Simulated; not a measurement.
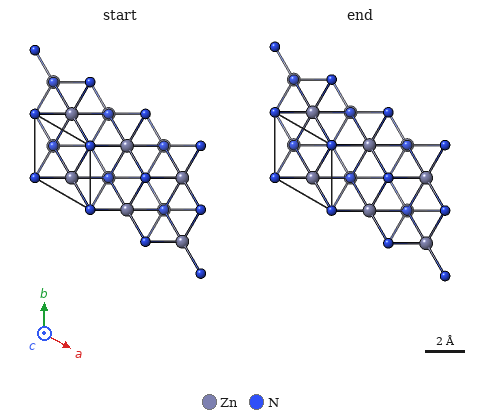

The structure of a crystal of Zn2N3 (built on the A-type sesquioxide_164 type) (coarse preliminary run) before (left) and after (right) a relaxation, at one scale.

A ball-and-stick model of the cell of the calculation, repeated 3 × 2 × 1 with one cell outlined, seen along the c axis.

Case: A-type sesquioxide type (P-3m1, No. 164).

These are results of an electronic-structure code, DFT PBE, scalar-relativistic, plane waves, PAW, not measurements. Set-up: plane-wave cutoff 420 eV; k-point mesh 6 × 6 × 4; occupations gaussian; smearing width 0.1 eV; no spin polarisation; cell and atoms relaxed; force threshold 0.04 eV/Å; at most 70 steps.

### Summarise the run.

The largest moves relative to the cell, 0.099 Å, are those of N atoms. Largest moves by element: N 0.099 Å, Zn 0.036 Å. Cell: a = b 3.295 → 3.380 Å (+2.6 %), c 5.127 → 5.211 Å (+1.7 %). Volume +7.0 %. Near-neighbour distances that change, for instance: N–Zn 2.051 → 2.220 Å, N–Zn 1.984 → 2.017 Å, N–Zn 2.280 → 2.313 Å. The space group stays P-3m1 (No. 164). After 5 accepted moves (7 points after the start) the energy has fallen by 38.9 meV per atom. Largest force component: 1 eV/Å at the start, 0.0042 eV/Å at the end. Pressure: 12.29 GPa at the start and −0.05 GPa at the end. At 2 points the geometry stayed and the basis and grid were re-selected for the new cell (energy shift of 3.5 meV per atom at most each time). Cost: 18 s on 1 thread of Arm Neoverse V1 (shared host), peak memory 0.33 GiB.
